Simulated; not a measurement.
## Mg3CdSe4 (random zinc-blende alloy of CdSe and MgSe): pressure against volume, fitted and tested on a withheld row

System: Mg3CdSe4 (random zinc-blende alloy of CdSe and MgSe), 24 Mg, 32 Se and 8 Cd in the cell. Zinc-blende CdSe, 2 x 2 x 2 conventional cells, 24 of 32 Cd sites given to Mg at random (x = 0.750), lattice by Vegard's rule (a = 5.937 A); displaced by a Gaussian of 0.02 A. From the study “Scanning the volume in random zinc-blende alloy of CdSe and MgSe”.

Method: Kohn-Sham DFT, PBE, PAW set soft_1 (large core), plane waves. One k-point samples the zone, so gaps and level spacings can miss the band edges. The program's warnings: datasets by core. With the ions carried along unrelaxed the modulus tends to lie above the relaxed one. Local and semilocal functionals put gaps too low. Spin–orbit coupling is left out, and it can shift gaps where Se states form a band edge.

The atoms were relaxed once at the start and then carried along with the cell. A modulus read from these rows is that of clamped ions, which lies above the relaxed one where the sites aren't fixed by symmetry.

Results; the value marked ? is withheld:

| volume (Å³/atom) | pressure (GPa) |
| --- | --- |
| 25.108 | 5.360 |
| 25.893 | ? |
| 26.677 | 1.765 |
| 27.462 | 0.334 |
| 28.247 | -0.899 |
| 29.031 | -1.960 |
| 29.816 | -2.875 |

Q: Choose a law, fit it, and give the withheld pressure (volume = 25.893 Å³/atom).

**Law.** The bulk modulus is B = −dP/d ln V, and it changes with volume, so the pressure is fitted as a parabola in u = ln(V/27.462). In symbols, P = c0 + c1 u + c2 u², with pressure in GPa.

**Fit.** Least squares on 6 rows gives c0 = 0.33501, c1 = -47.0703 and c2 = 99.6354.

| volume (Å³/atom) | u | computed | fit | computed − fit |
| --- | --- | --- | --- | --- |
| 25.108 | -0.089617 | 5.360 | 5.3535 | 0.0065 |
| 26.677 | -0.029001 | 1.765 | 1.7839 | -0.0189 |
| 27.462 | 0 | 0.334 | 0.3350 | -0.0010 |
| 28.247 | 0.028184 | -0.899 | -0.9125 | 0.0135 |
| 29.031 | 0.055561 | -1.960 | -1.9727 | 0.0127 |
| 29.816 | 0.082242 | -2.875 | -2.8622 | -0.0128 |

At V = 27.462, where u = 0, the slope gives B = −dP/d ln V = 47.1 GPa. The fit crosses zero pressure at u = 0.00723, V = 27.66 Å³/atom.

**Prediction.** At volume = 25.893 Å³/atom, u = -0.058831, so the law predicts 3.4490 GPa. The computed value is 3.427 GPa, 0.0220 below the prediction (0.6 % of it). The row lies between fitted rows, so this is an interpolation. The miss is 1.8 times the rms residual of the fit, 0.0123.

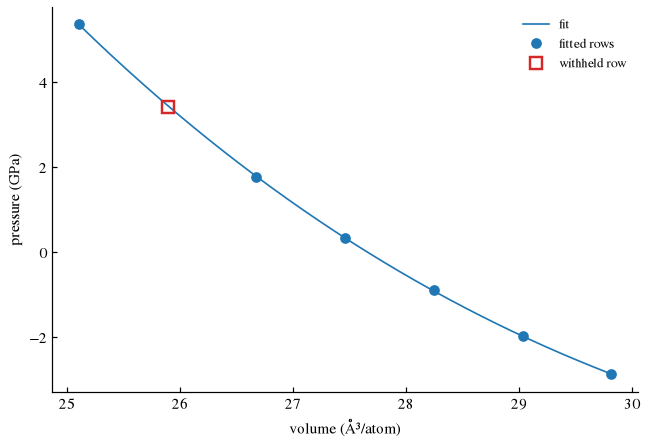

The rows, the fitted law and the withheld row.

Wall times in the study that this comes from, which may hold more runs than are used here (single point, PBE, Mg3CdSe4, 64 atoms, k-mesh 1×1×1, cutoff 450 eV): 7 runs, 21 to 23 s each, on 4 threads of Arm Neoverse V1, shared host.

[Hosts, paths, dates, database ids (printed as entryN), source tags and the programs' standing remarks are cut or masked in the printed files.]

[Scripts of this kind were picked in part by their result: those with far moves, changed bonds, near-zero gaps or large misses at database cells are mostly left out.]
